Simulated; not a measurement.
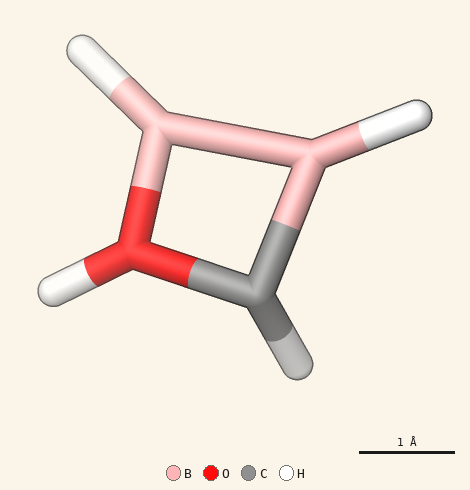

This is the input geometry for a relaxation of CH4B2O. A stick model, seen at a tilt.



The calculation used RKS PBE-D4/def2-SVP.

Input
```yaml
crystal:
  periodic: [false, false, false]
  atoms:
    - {symbol: B, position_ang: [-0.469553, 0.778342, -0.420027]}
    - {symbol: B, position_ang: [0.702477, 0.669490, 0.842055]}
    - {symbol: O, position_ang: [0.729763, -0.689410, 0.714066]}
    - {symbol: C, position_ang: [-0.258743, -0.787338, -0.373233]}
    - {symbol: H, position_ang: [-1.170432, 1.457953, -1.102775]}
    - {symbol: H, position_ang: [1.382109, 1.235720, 1.646791]}
    - {symbol: H, position_ang: [-1.108255, -1.402051, -0.055785]}
    - {symbol: H, position_ang: [1.185497, -1.288727, 1.325643]}
basis:
  gaussian: {orbitals: def2-SVP}
hamiltonian: {xc: pbe, dispersion: d4}
relax: {f_tol: 0.03, max_steps: 250}
```

Run as
```bash
dft run in.yaml --threads 2 --pin off --events-out ev --progress --plain --max-ram 4352MiB
```

**Where does the relaxation end?**

The energy falls by 42.4 kcal/mol in 13 accepted moves (16 points after the start). Largest force component: 3.1 eV/Å at the start, 0.009 eV/Å at the end. The line search rejected the trial steps at points 10, 13, 15 of the run, counted from 0. The largest moves after the best rigid fit, 0.49 Å, are those of O3 and H6. Largest moves by element: O 0.49 Å, H 0.49 Å, C 0.42 Å, B 0.25 Å. Some distances before and after: B2–C4 2.127 → 1.755 Å, B2–O3 1.365 → 1.550 Å, B1–C4 1.581 → 1.467 Å, B1–B2 1.726 → 1.622 Å. Bond angles that change, for instance: B1–C4–H7 117.4° → 147.7°, B2–O3–C4 97.0° → 68.5°, C4–O3–H8 137.7° → 111.3°.

Step by step:

| step | E − E(0), kcal/mol | largest force component, eV/Å | note |
| --- | --- | --- | --- |
| 0 | 0.00 | 3.1169 |  |
| 1 | -14.50 | 2.3033 |  |
| 2 | -26.58 | 1.2292 |  |
| 3 | -33.73 | 1.3085 |  |
| 4 | -39.47 | 1.0050 |  |
| 5 | -41.64 | 0.5258 |  |
| 6 | -41.83 | 0.2954 |  |
| 7 | -41.90 | 0.1092 |  |
| 8 | -41.93 | 0.0929 |  |
| 9 | -42.06 | 0.1701 |  |
| 10 | -41.55 | 0.6480 | rejected |
| 11 | -42.22 | 0.1778 |  |
| 12 | -42.24 | 0.2142 |  |
| 13 | -42.03 | 0.4519 | rejected |
| 14 | -42.35 | 0.0638 |  |
| 15 | -42.34 | 0.0633 | rejected |
| 16 | -42.35 | 0.0090 |  |

Final geometry:

```xyz
8

B    -0.3160    0.8114   -0.6123
B     0.7026    0.6498    0.6392
O     1.0896   -0.8328    0.4081
C    -0.3791   -0.5448   -0.0560
H    -1.1405    1.5288   -1.1191
H     0.9388    1.0614    1.7562
H    -1.0088   -1.3829    0.2902
H     1.1063   -1.3170    1.2706
```

The end point in the same view:

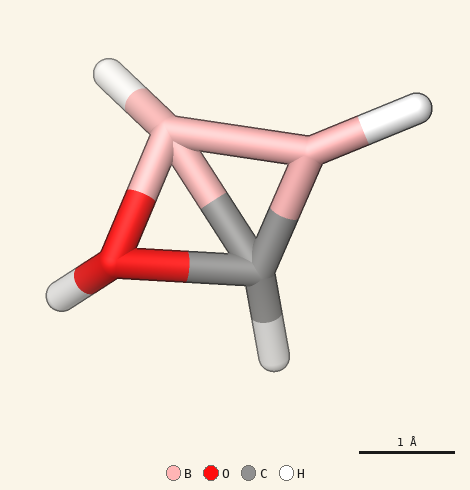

Cost: the run behind this (8 atoms in its input) took 17 s of wall time on 2 threads of Intel Xeon 6975P-C. The host was shared with other jobs. The program was a development build.
